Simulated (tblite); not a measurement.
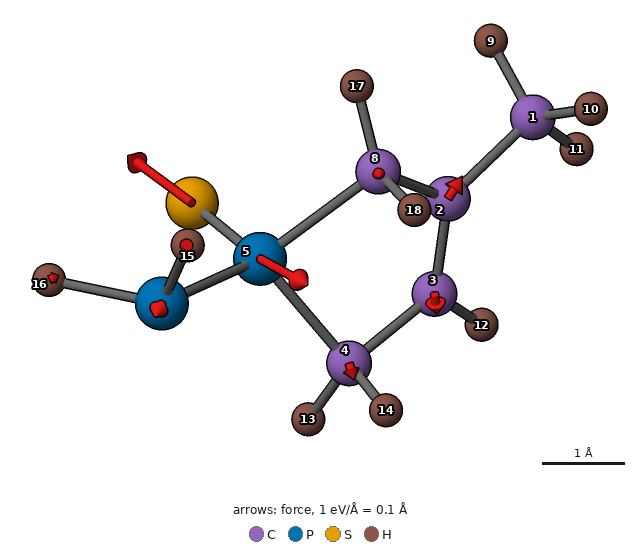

Starting geometry of C$_{5}$H$_{10}$P$_{2}$S with the computed forces as red arrows. The picture is a ball-and-stick view, seen from a free direction.

Method: tblite, GFN2-xTB geometry optimisation, gas phase. 

> Is this structure relaxed? If not, where do the atoms go?

It isn't relaxed: the largest force vector, on the S atom, is 15.28 eV/Å. The final displacements have little in common with the starting forces (cosine between the two patterns 0.09). Over 101 geometry steps the energy falls by 2.690 eV. An H atom moves most after the best rigid fit: 1.48 Å. Largest moves by element: H 1.48 Å, S 0.88 Å, P 0.81 Å, C 0.30 Å. Some distances before and after: P–S 1.716 → 1.946 Å, P–P 2.118 → 2.201 Å, H–P 1.473 → 1.392 Å, C–P 1.796 → 1.857 Å. Among the angles between lasting bonds that change: P–P–H 114.6° → 90.9°, P–P–H 108.7° → 91.0°, H–P–H 107.1° → 92.4°. Among other motions, torsion angles change about C–P by about 30°, C–P by about 30°.
